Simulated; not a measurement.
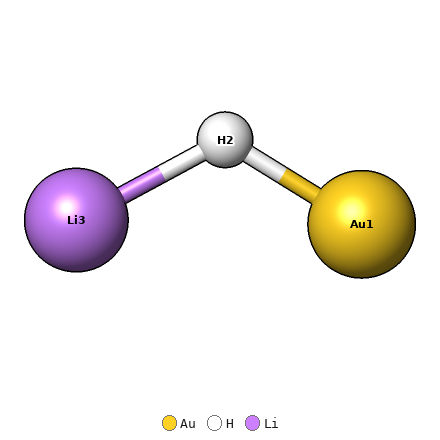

The system is Au + HLi, spin multiplicity 2; the picture shows the reference structure. The first coordinate is: distance Au1–H2; the second: distance H2–Li3. Nothing is relaxed (the angle Au1–H2–Li3 is fixed at 120 degrees). The grid has 14 × 14 points. At 8 points there is no value. Points are written as (first, second). All energies are given in kJ/mol relative to the lowest grid point. In part of the range the unrestricted reference is strongly spin-contaminated. Level of theory: UKS PBE0-D4/def2-TZVPD.

Its coordinates:

```yaml
atoms:
  - { symbol: Au, position_ang: [-1.6930, 0.0000, 0.0000] }
  - { symbol: H, position_ang: [0.0000, 0.0000, 0.0000] }
  - { symbol: Li, position_ang: [0.8955, 1.5511, 0.0000] }
```

Range: distance Au1–H2 from 1.336 to 3.736 Å; distance H2–Li3 from 1.272 to 3.672 Å.

Question: Predict the map.

Answer: The lowest grid point is at (1.693 Å, 1.791 Å). Some other grid points that lie below all their computed neighbours, which need not make them true minima: (1.693 Å, 1.483 Å) (1.4 kJ/mol higher). The highest grid point, (3.736 Å, 3.672 Å), lies 336 kJ/mol above the lowest.

| distance H2–Li3 ↓, distance Au1–H2 → | 1.336 | 1.422 | 1.547 | 1.693 | 1.855 | 2.029 | 2.214 | 2.409 | 2.613 | 2.824 | 3.042 | 3.268 | 3.499 | 3.736 |
| --- | --- | --- | --- | --- | --- | --- | --- | --- | --- | --- | --- | --- | --- | --- |
| 3.672 | 126 | 87 | 71 | 85 | 120 | 162 | 207 | 249 | 283 | 308 | 323 | 329 | 333 | 336 |
| 3.435 | 123 | 84 | 67 | 81 | 114 | 155 | 198 | 238 | 270 | 294 | 310 | 317 | 321 | 325 |
| 3.204 | 120 | 81 | 63 | 75 | 107 | 146 | 187 | 224 | 254 | – | 293 | 300 | 306 | – |
| 2.978 | 116 | 76 | 57 | 68 | 98 | 134 | 172 | 207 | 234 | 255 | 270 | 279 | 286 | 291 |
| 2.760 | 110 | – | 50 | 59 | 86 | 120 | 155 | 186 | 211 | 230 | 243 | 254 | 261 | 267 |
| 2.549 | 104 | 63 | 41 | 48 | 73 | 103 | 135 | 162 | 185 | 202 | 215 | 226 | 233 | 239 |
| 2.345 | 98 | – | 31 | 35 | 57 | 83 | 112 | 137 | 158 | 174 | 187 | – | 205 | 210 |
| 2.150 | 95 | 50 | 22 | 22 | 40 | 64 | 89 | 113 | 132 | 148 | 161 | 170 | 178 | 183 |
| 1.965 | 89 | 42 | 13 | 11 | 27 | 50 | 74 | 96 | 114 | 130 | 142 | 151 | 158 | 163 |
| 1.791 | 85 | 36 | 4 | 0 | 14 | 36 | 59 | 81 | 99 | 114 | 126 | 135 | 141 | 146 |
| 1.629 | 88 | 37 | 2 | – | 7 | 28 | 51 | 73 | 91 | 106 | 117 | 126 | 133 | 137 |
| 1.483 | 102 | 47 | 10 | 1 | 13 | 33 | 56 | 78 | 96 | 111 | 122 | 131 | 137 | 142 |
| 1.358 | 127 | 71 | 31 | – | 31 | 52 | 75 | 96 | 115 | 130 | 141 | 150 | 156 | – |
| 1.272 | 157 | 98 | 57 | 46 | 56 | 76 | 99 | 121 | 140 | 155 | 166 | 175 | 182 | 186 |

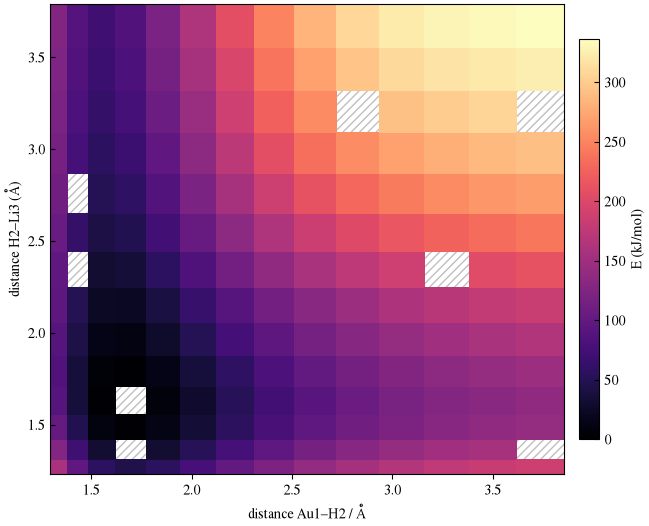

Drawn: one coloured cell a grid point, hatched blanks where no value was computed.

Time for the 188 points that were run: 14 min on 1 thread of Arm Neoverse V2, on a shared host.
